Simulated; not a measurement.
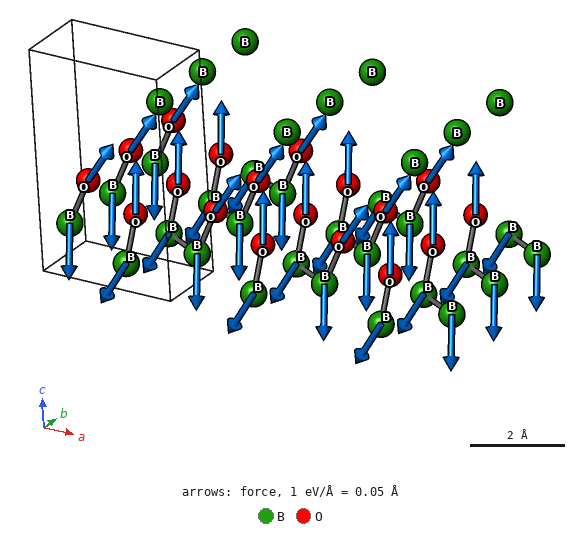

Starting geometry of a crystal of B3O2 (built on the random type) (coarse preliminary run) with the computed forces as blue arrows. The picture is a ball-and-stick view of the cell of the calculation, repeated 3 × 3 × 1 with one cell outlined, seen slightly off an axis.

Case: random cell with space group Cm (No. 8).

Method: DFT PBE, scalar-relativistic, plane waves, PAW. Settings: plane-wave cutoff 420 eV; k-point mesh 6 × 6 × 4; occupations gaussian; smearing width 0.1 eV; no spin polarisation; cell and atoms relaxed; force threshold 0.04 eV/Å; at most 70 steps.

> Is this structure relaxed? If not, where do the atoms go?

It isn't relaxed: the largest force vector, on B atoms, is 25.05 eV/Å. The final displacements follow the starting forces only in part (cosine between the two patterns 0.65). The energy falls by 3223 meV per atom in 27 accepted moves (33 points after the start). Largest force component: 22 eV/Å at the start, 0.0074 eV/Å at the end. The pressure goes from 132.93 to 0.06 GPa. The line search rejected the trial steps at points 13, 17, 30 of the run, counted from 0. The SCF was repeated 3 times at an unchanged geometry on a basis and grid sized afresh for the cell, which shifted the energy by 72.3 meV per atom at most. The largest moves relative to the cell, 0.65 Å, are those of B atoms. Largest moves by element: B 0.65 Å, O 0.43 Å. The volume changes by +19.8 %, with a = b 2.858 → 3.706 Å (+29.7 %), c 5.182 → 4.483 Å (−13.5 %), α 100.6° → 116.8°, β 100.6° → 116.8°, γ 85.9° → 75.4°. Some distances before and after: B–B 1.298 → 2.741 Å, B–O 2.545 → 1.422 Å, B–O 1.838 → 2.842 Å, B–B 2.596 → 1.791 Å. New near contacts form: B–O (2.54 → 1.42 Å). Near contacts open: B–B (1.30 → 2.74 Å). Among the angles between lasting bonds that change: B–B–O 166.0° → 127.7°. The space group stays Cm (No. 8). Cost: 60 s on 1 thread of Intel(R) Xeon(R) 6975P-C (Granite Rapids), on a shared host, peak memory 0.38 GiB.
